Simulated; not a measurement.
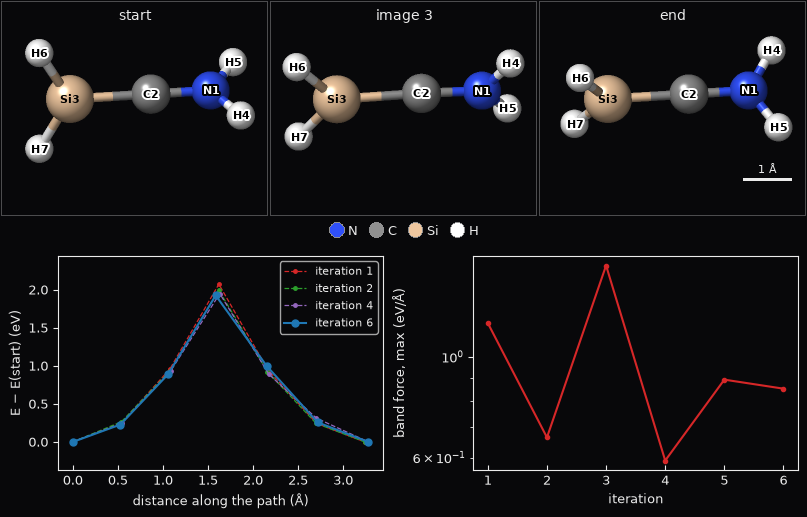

A search for the minimum-energy path of CH$_{4}$NSi (charge +1) by the nudged elastic band. Images are numbered from 0 (start) to 6 (end). The plot follows the band through its iterations. The picture is a ball-and-stick view, seen from a free direction.

Theory: RKS PBE-D4/def2-SVP. Settings: 5 movable images; climbing image; force threshold 0.03 eV/Å; iteration limit 6; starting path by image-dependent pair potential.

Q: Did the band converge, and can the barrier be trusted?

A: The result isn't final. The band hadn't converged when the run stopped after 6 iterations. The largest component of the band force went from 1.2 to 0.85 eV/Å. The barrier read from it is provisional: over the last two iterations the highest image moved from 1.95 eV to 1.93 eV. The iteration limit was low. The first iteration put the highest image at 2.07 eV. The barrier is about 1.93 eV in both directions, with image 3 at the top; the ends have the same energy.

Cost: 82 s on 1 thread of AMD EPYC (Zen 3), on a shared host, peak memory 0.13 GiB.
